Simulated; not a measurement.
# Run report: InH, single-point calculation

- system: InH
- method: CCSD(T)/def2-TZVPP, RHF, core potentials def2-TZVPP

The geometry was optimised with wB97X-V/def2-SVP.

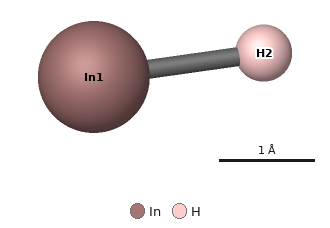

The input geometry (ball-and-stick view, seen at a tilt; atoms are numbered from 1 in the order of the input). Sticks mark near contacts.

The input:
```yaml
crystal:
  periodic: [false, false, false]
  atoms:
    - symbol: In
      position_ang: [0.859258, 0.914031, 0.321850]
    - symbol: H
      position_ang: [0.319242, 2.294969, -0.780950]
basis:
  gaussian: {orbitals: def2-TZVPP}
correlation: {method: ccsd_t, frozen_orbitals: {H: 0, In: 4}}
scf: {omitted_lower_state_checks: [cluster_reference, increment]}
```

Run on 1 thread of Arm Neoverse V1, 24 GiB of memory available, shared host.

Launch command:
```bash
dft run run.yaml --threads 1 --pin off --max-ram 3480MiB --events-out events.jsonl --progress --plain --runs-dir runs
```

The program's output:
```
Functional definition: HF
  name "HF"
  exchange = exact_x
  correlation = 0
these checks for a lower state are left out or cut short: cluster_reference, increment
562 factors; integrals over basis functions are off by at most 1.3e-3 eV
mean field evaluation 1: about -5163.7488 eV, gradient 7.5e0 eV
mean field evaluation 2: about -5163.7497 eV, gradient 7.5e0 eV
mean field evaluation 4: about -5164.1001 eV, gradient 8.9e-1 eV
mean field evaluation 8: about -5164.1055 eV, gradient 1.7e-3 eV
mean field -5164.10547381 eV, -189.7773758061 hartree, gradient 1.3e-6 eV, S^2 0.000000; 0 other end points of the search recorded, 0 dependent functions left out
4 core orbitals not correlated: weight in the atoms' cores, before any rotation towards them, 1.000 or more for the frozen orbitals, at most 0.000 for the correlated occupied ones
reference -5164.10547381 eV, -189.7773758061 hartree; 7, 7 occupied and 53, 53 virtual orbitals, 562 factors
second order -7.46974206 eV of doubles, -0.00000000 eV of singles
cycle   1  -7.30475100 eV  change    1.6e-1 eV  update   7.6e-2
cycle   2  -7.54361450 eV  change   -2.4e-1 eV  update   2.4e-2
cycle   3  -7.56390922 eV  change   -2.0e-2 eV  update   1.0e-2
cycle   4  -7.56291289 eV  change    1.0e-3 eV  update   2.1e-3
cycle   5  -7.56314420 eV  change   -2.3e-4 eV  update   5.2e-4
cycle   6  -7.56306143 eV  change    8.3e-5 eV  update   1.5e-4
cycle   7  -7.56308710 eV  change   -2.6e-5 eV  update   3.5e-5
cycle   8  -7.56309340 eV  change   -6.3e-6 eV  update   1.2e-5
perturbative correction -0.19427668 eV, -0.0071395364 hartree
Total energy: -5171.86284389 eV, -190.0624538986 hartree
Checks for a lower state left out: cluster_reference, increment
```

Summary:

```tsv
quantity	value
outcome	converged
total energy	−190.062454 hartree
SCF energy	−189.777376 hartree
MP2 energy	−190.051884 hartree
CCSD energy	−190.055314 hartree
correlation energy	−0.285078 hartree
(T) correction	−0.007140 hartree
basis functions	64
T1 diagnostic	0.016
SCF solution under orbital rotations	stable
wall time	1.2 s
peak memory	0.13 GiB
```
